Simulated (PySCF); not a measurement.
# SCS-MP2/cc-pVDZ run of C2H5NO (N-methylformamide)

Aim: the energy change on altering one bond length of C2H5NO (N-methylformamide) at SCS-MP2/cc-pVDZ, from 2 runs. The job is set up through a Python script.

Program for the calculation: PySCF 2.14.0.

3 further runs of the same task are left out: 3 set aside as unsound or not needed.

## 1. Starting point

C2H5NO: 9 atoms, total charge 0, spin state singlet. SMILES: `CNC=O`. The coordinates come from a PBE0-D4/def2-TZVP relaxation. This is one conformer, not always the lowest.

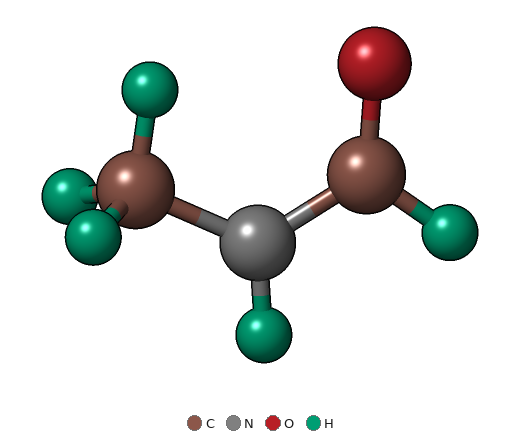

Viewed from a chosen angle; carbon brown, nitrogen grey, oxygen red, hydrogen teal.

## 2. A single-point energy at SCS-MP2/cc-pVDZ

input.py

```python
# CNC=O
from pyscf import gto, scf, mp

mol = gto.M(
    atom='''
C     -0.604712     1.126088    -1.667494
N     -0.640050    -0.764394     0.291585
C      1.242117    -1.033491     1.994039
O      3.138646     0.237728     2.085691
H     -0.683703     0.263428    -3.542103
H     -2.183579     2.443038    -1.469829
H      1.158591     2.171106    -1.488915
H     -2.122540    -1.944339     0.422921
H      0.862660    -2.586468     3.341603
''',
    verbose=3,
    max_memory=1860,
    unit='bohr',
    basis='cc-pvdz',
)

myscf = scf.RHF(mol)
myscf.conv_tol = 1e-10
myscf.kernel()
if not myscf.converged:
    myscf = myscf.newton().run(myscf.mo_coeff, myscf.mo_occ)

pt = mp.MP2(myscf, frozen=4).run()
e_tot = myscf.e_tot + 1.2 * pt.e_corr_os + pt.e_corr_ss / 3
print('E = %.10f Eh' % e_tot)
```

Started as:

```console
$ OMP_NUM_THREADS=1 python input.py
```

What it wrote:

```text
converged SCF energy = -207.979799192079
E(RMP2) = -208.60331869196  E_corr = -0.623519499881295
E(SCS-RMP2) = -208.591152930498  E_corr = -0.611353738418906
E = -208.5911529305 Eh
```

Run time: 1.9 s. Hardware: 1 thread of Arm Neoverse V1, shared host; peak memory 0.18 GiB.

## 3. The distorted shape

run.py

```python
from pyscf import gto, mp

mol = gto.Mole()
mol.atom = '''
C     -2.110386     1.341356    -3.029403
N     -2.145724    -0.549126    -1.070324
C      1.242117    -1.033491     1.994039
O      3.138646     0.237728     2.085691
H     -2.189376     0.478696    -4.904011
H     -3.689252     2.658306    -2.831738
H     -0.347082     2.386374    -2.850824
H     -3.628214    -1.729071    -0.938988
H      0.862660    -2.586468     3.341603
'''
mol.verbose = 4
mol.basis = 'cc-pvdz'
mol.unit = 'bohr'
mol.max_memory = 1860
mol.spin = 0
mol.build()

mf = mol.RHF()
mf.conv_tol = 1e-10
mf.kernel()
if not mf.converged:
    mf = mf.newton().run(mf.mo_coeff, mf.mo_occ)

pt = mp.MP2(mf, frozen=4).run()
etot = mf.e_tot + 1.2 * pt.e_corr_os + pt.e_corr_ss / 3
print('E = %.10f Eh' % etot)
```

Started as:

```console
$ OMP_NUM_THREADS=1 python run.py
```

What it wrote:

```text
PySCF version 2.14.0

[... 71 lines left out ...]
converged SCF energy = -207.754932352221
[... 1 line left out ...]
******** <class 'pyscf.mp.mp2.RMP2'> ********
nocc = 12, nmo = 77
frozen orbitals 4
E(RMP2) = -208.423064071052  E_corr = -0.668131718830177
E(SCS-RMP2) = -208.413565592472  E_corr = -0.65863324025041
E_corr(same-spin) = -0.165144025783618
E_corr(oppo-spin) = -0.502987693046559
E = -208.4135655925 Eh
```

Run time: 1.9 s. Hardware: 1 thread of Arm Neoverse V1, shared host; peak memory 0.18 GiB.

## 4. What came out

Level: SCS-MP2/cc-pVDZ, 4 core orbitals frozen.

| quantity | value |
| --- | --- |
| first shape: total energy | -208.59115 Eh |
| first shape: dipole moment (Hartree–Fock density) | 4.06 D |
| first shape: HOMO energy (Hartree–Fock orbitals) | -10.57 eV |
| first shape: LUMO energy (Hartree–Fock orbitals) | 4.69 eV |
| first shape: HOMO–LUMO gap (Hartree–Fock orbitals) | 15.26 eV |
| first shape: correlation energy (4 core orbitals frozen) | -611.4 mEh |
| distorted shape: total energy | -208.41357 Eh |
| distorted shape: dipole moment (Hartree–Fock density) | 2.59 D |
| distorted shape: HOMO energy (Hartree–Fock orbitals) | -8.79 eV |
| distorted shape: LUMO energy (Hartree–Fock orbitals) | 0.88 eV |
| distorted shape: HOMO–LUMO gap (Hartree–Fock orbitals) | 9.66 eV |
| distorted shape: correlation energy (4 core orbitals frozen) | -658.6 mEh |
| energy change with the N2–C3 bond stretched from 1.351 to 2.431 Å | 4.832 eV |

In words: One bond (distorted shape) is far stretched, which a spin-restricted single reference describes badly; perturbation theory on it can break down and give far too much correlation. With the N2–C3 bond stretched from 1.351 to 2.431 Å the energy rises by 4.83 eV (466 kJ/mol). The first shape isn't relaxed at this level, so the change isn't measured from a minimum. A restricted reference can't describe the breaking bond well at this length. Mulliken charges (distorted shape) of the mean-field density run from -0.53 on N2 to +0.29 on C3.
